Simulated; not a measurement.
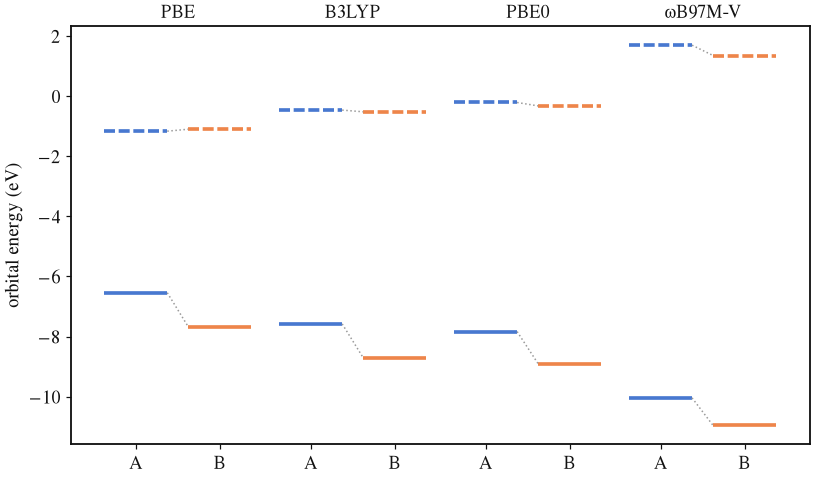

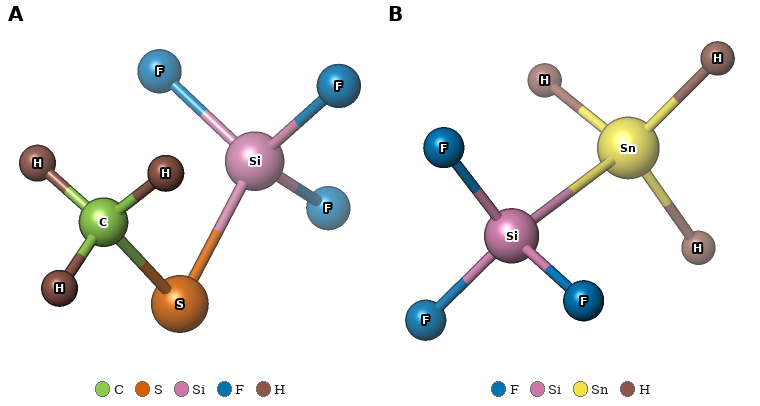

One change: A, CH₃F₃SSi (SMILES CS[Si](F)(F)F), becomes B, SnSiH₃F₃ (SMILES F[Si](F)(F)[SnH3]). CH₃S (bound through S) on Si is replaced by SnH₃. HOMO (solid) and LUMO (dashed) computed in def2-TZVPP at PBE0-D4/def2-TZVP geometries, both minima by their frequencies, gas phase. Empty levels above zero depend strongly on the basis.

Q: What does the change do to HOMO and LUMO?

A: PBE: the HOMO falls by 1.13 eV, the LUMO rises by 0.06 eV, and the separation goes from 5.38 to 6.57 eV. B3LYP: the HOMO falls by 1.13 eV, the LUMO falls by 0.06 eV, and the separation goes from 7.11 to 8.18 eV. PBE0: the HOMO falls by 1.07 eV, the LUMO falls by 0.11 eV, and the separation goes from 7.62 to 8.58 eV. ωB97M-V: the HOMO falls by 0.92 eV, the LUMO falls by 0.34 eV, and the separation goes from 11.74 to 12.31 eV.

Q: Do the functionals agree on the effect?

A: Not on every direction; the HOMO shift lies between −1.13 and −0.92 eV and the LUMO shift between −0.34 and 0.06 eV, while the separations themselves differ by up to 6.4 eV between functionals.

Note: core potentials past krypton; spin-orbit coupling is left out, and with Sn it can shift these values.
